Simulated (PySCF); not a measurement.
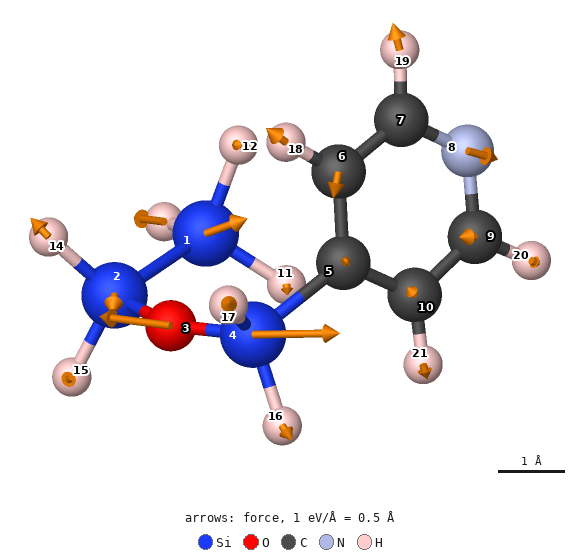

Starting geometry of C5H11NOSi3 with the computed forces as orange arrows. The picture is a ball-and-stick view, seen from a free direction.

The start comes from GFN2-xTB. Its atoms were then displaced at random by about 0.01 Å.

Method: PySCF 2.14.0, density-fitted response routines, PBE0-D3(BJ)/def2-SVP geometry optimisation, gas phase. 

What follows when this structure is relaxed?

It isn't relaxed: the largest force vector, on a Si atom, is 2.88 eV/Å. The final displacements have little in common with the starting forces (cosine between the two patterns 0.01). The energy falls by 10.5 kcal/mol in 22 geometry steps. The largest move after the best rigid fit is that of an H atom, 1.26 Å. Largest moves by element: H 1.26 Å, Si 0.56 Å, N 0.40 Å, C 0.38 Å, O 0.17 Å. Among the contacts that change: O–Si 1.565 → 1.656 Å, H–Si 1.416 → 1.498 Å, Si–Si 2.298 → 2.354 Å, H–Si 1.460 → 1.494 Å. Bond angles that change, for instance: Si–O–Si 156.6° → 146.2°, Si–Si–H 115.4° → 108.9°, O–Si–H 102.9° → 109.3°. Among other motions, torsion angles change about O–Si by about 30°. The run took 11 min on 1 thread of Arm Neoverse V2, with other jobs on the host.
